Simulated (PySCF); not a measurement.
C3H9AsOSi2

```yaml
atoms:
  - { symbol: C, position_ang: [-1.2161, -1.1202, 1.6514] }
  - { symbol: C, position_ang: [-0.7854, -0.4667, 0.5770] }
  - { symbol: Si, position_ang: [-1.9540, 0.0322, -0.8292] }
  - { symbol: Si, position_ang: [1.0299, 0.0685, 0.4178] }
  - { symbol: As, position_ang: [1.2643, 2.1969, -0.4779] }
  - { symbol: C, position_ang: [1.7479, -0.8665, -1.1059] }
  - { symbol: O, position_ang: [2.0439, -0.2262, -2.0863] }
  - { symbol: H, position_ang: [-2.2481, -1.4183, 1.7678] }
  - { symbol: H, position_ang: [-0.5625, -1.3906, 2.4678] }
  - { symbol: H, position_ang: [-1.4477, -0.5270, -2.0865] }
  - { symbol: H, position_ang: [-3.2929, -0.4886, -0.5434] }
  - { symbol: H, position_ang: [-1.9816, 1.5020, -0.9000] }
  - { symbol: H, position_ang: [1.7745, -0.4325, 1.5950] }
  - { symbol: H, position_ang: [2.7295, 2.2193, -0.1749] }
  - { symbol: H, position_ang: [0.9980, 2.8918, 0.8319] }
  - { symbol: H, position_ang: [1.8926, -1.9650, -1.1161] }
```

Geometry: GFN2-xTB.

The calculation used CAM-B3LYP/def2-SVPD, SCF density, gas phase (PySCF 2.14.0).

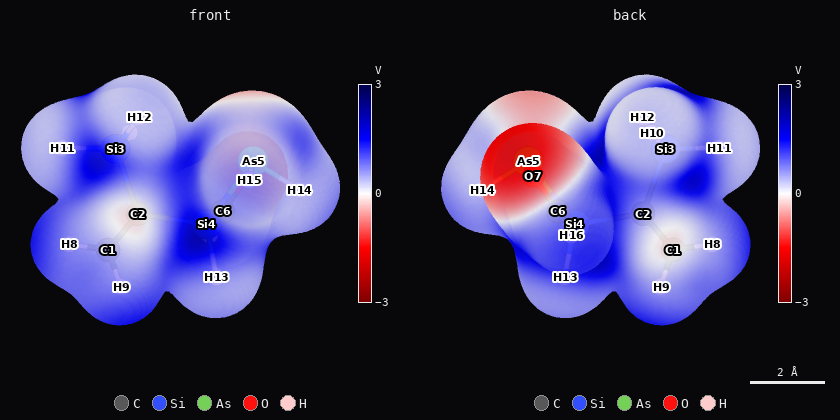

Figure 1. The electrostatic potential painted on the density surface at 0.004 e/bohr³, seen from the front and from behind; the colour scale runs from red (negative) to blue (positive).

Question: Where is the surface potential most negative and most positive?

Answer: The most negative region (about −1.7 V) lies over O7, the most positive (about +2.1 V) over Si3 and Si4. O7 is a likely acceptor of a hydrogen bond.

Question: What dipole moment does the calculation give?

Answer: Its dipole moment is 2.99 D.

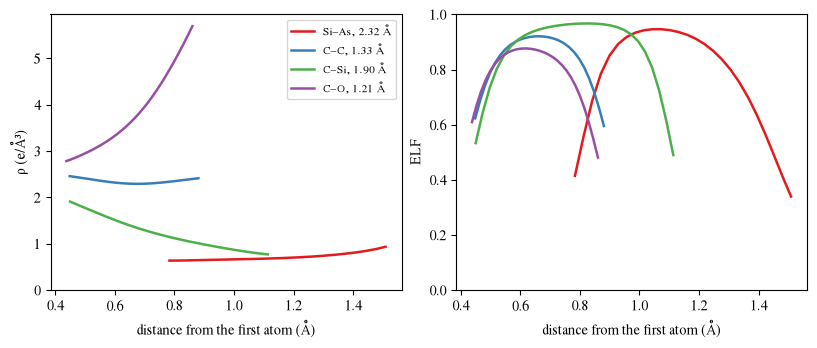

Figure 2. Total electron density and electron localisation function along straight lines between neighbouring atoms. The curves leave out the atomic cores.

Question: What can be read from the curves?

Answer: Si–As (2.32 Å): the density is about 0.69 e/Å³ at the midpoint; the ELF peaks at about 0.95 between the atoms: localised, covalent bonding.
C–C (1.33 Å): ρ at the midpoint is about 2.3 e/Å³; the ELF peaks at about 0.90 between the atoms: a multiple bond.
C–Si (1.90 Å): ρ is about 0.93 e/Å³ halfway; the ELF peaks at about 0.95 between the atoms: localised, covalent bonding.
C–O (1.21 Å): ρ is about 3.3 e/Å³ halfway; the ELF peaks at about 0.90 between the atoms: a multiple bond.

Time and hardware: the TDDFT CAM-B3LYP/def2-SVPD run behind this (16 atoms in its input) needed 2.7 min of wall time on one thread of Arm Neoverse N1, with a peak memory of 1.2 GiB. The host was shared with other jobs.
